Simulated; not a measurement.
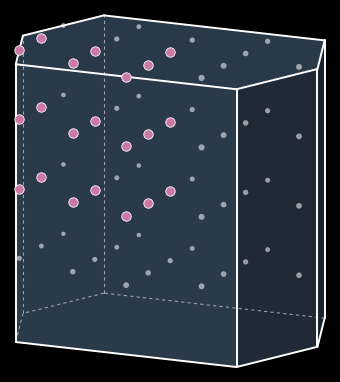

The Γ-centred 4×4×4 k-point mesh of a calculation on CmSb (DFT PBEsol, scalar-relativistic, plane waves, PAW), folded into the first Brillouin zone of the 4-atom cell that was run; each point of the zone's surface is drawn once. One point of each star is marked in colour. Space group Cmcm. The structure was generated and need not be a known form of this composition.

```
CELL_PARAMETERS angstrom
2.23729 -5.91211 0.00000
2.23729 5.91211 0.00000
0.00000 0.00000 4.40906
ATOMIC_POSITIONS crystal
Cm 0.85475 0.14525 0.25000
Cm 0.14525 0.85475 0.75000
Sb 0.56400 0.43600 0.25000
Sb 0.43600 0.56400 0.75000
```

Question: To how many irreducible points do the crystal's point group and time reversal reduce the mesh (magnetic order left aside)?

Answer: 21 of 64.

Question: List one member of each star with its weight, in the reciprocal vectors of this cell.

Answer:
```tsv
k₁	k₂	k₃	weight
0	0	0	1
−1/4	1/4	0	2
0	0	1/4	2
0	1/4	0	4
−1/4	1/4	1/4	4
0	1/4	1/4	8
−1/4	1/2	0	4
−1/2	1/2	0	1
−1/4	1/2	1/4	8
−1/2	1/2	1/4	2
1/4	1/4	0	2
0	0	1/2	1
0	1/2	0	2
−1/4	1/4	1/2	2
1/4	1/4	1/4	4
0	1/4	1/2	4
0	1/2	1/4	4
−1/4	1/2	1/2	4
−1/2	1/2	1/2	1
1/4	1/4	1/2	2
0	1/2	1/2	2
```

Question: How fine is the mesh?

Answer: Spacing |bᵢ|/nᵢ = 0.375, 0.375, 0.356 1/Å (2π included).

The PBEsol single point behind this (4 atoms in its input) took 6.9 s of wall time on 4 threads (processor not recorded). The program was a development build.
